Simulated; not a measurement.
# Simulated scanning tunnelling microscopy of Ag(332)

Constant-current images of Ag(332), simulated with PBEsol, 20 × 6 k-points in the plane, at a sample bias of −1 V and +1 V. Heights count from the topmost atom.

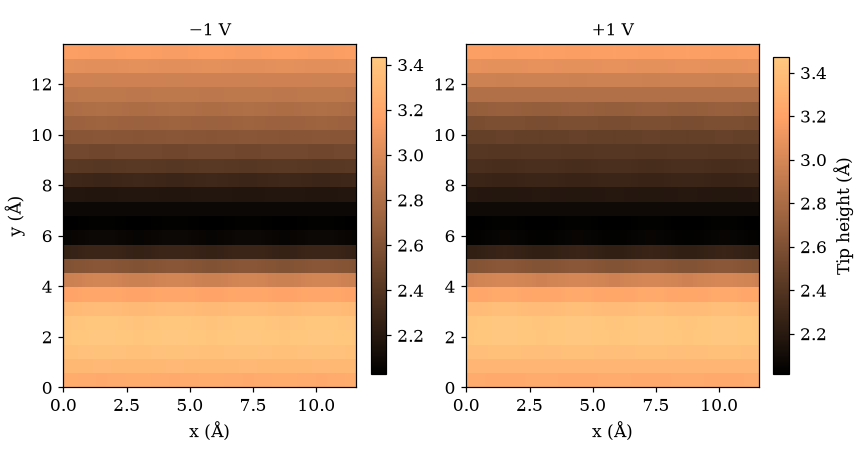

At −1 V, where electrons tunnel out of filled states of the sample, the tip stands highest along rows of Ag atoms, the edges of this face's steps, and its height varies by 1.40 Å. At +1 V, where electrons tunnel into empty states of the sample, the tip stands highest along rows of Ag atoms, the edges of this face's steps, and its height varies by 1.46 Å. Both polarities show the maximum at the same kind of site. The images rest on the density of states at the tip's centre (Tersoff–Hamann), without a real tip's shape or forces.

The run (SCF and DOS, PBEsol, Ag, 21 atoms, k-mesh 20×6×1, cutoff 420 eV) took 9.4 min on 4 threads of Arm Neoverse V2, shared host.
